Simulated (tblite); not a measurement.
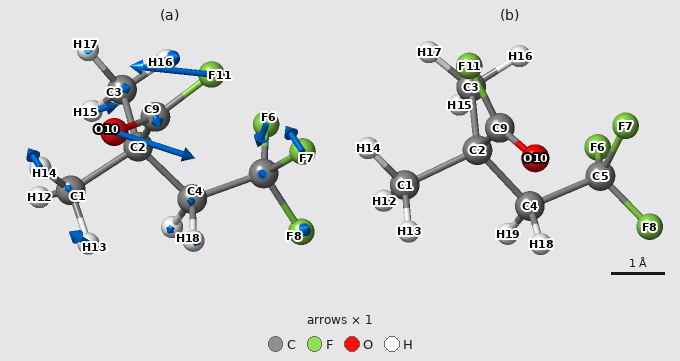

The structure of C$_{6}$H$_{8}$F$_{4}$O before (left) and after (right) a relaxation, at one scale. The blue arrows give the displacements, at their true length.

The picture is a ball-and-stick view, seen at a tilt.

All numbers below come from tblite 0.8.0, GFN2-xTB geometry optimisation, gas phase. 

### What changed between the two?

The energy falls by 125.4 kJ/mol in 151 geometry steps. The largest move after the best rigid fit is that of O10, 1.61 Å. Largest moves by element: O 1.61 Å, F 1.59 Å, H 0.57 Å, C 0.26 Å. Some distances before and after: C5–F8 1.407 → 1.341 Å, C9–O10 1.241 → 1.179 Å, C2–C4 1.485 → 1.539 Å, C3–H17 1.140 → 1.087 Å. Among the angles between lasting bonds that change: C2–C9–O10 116.0° → 128.9°, C2–C9–F11 123.9° → 111.4°, F6–C5–F7 111.7° → 106.3°. Among other motions, groups turn about C2–C9 by about 95°, C1–C2 by about 25°, C4–C5 by about 25°.
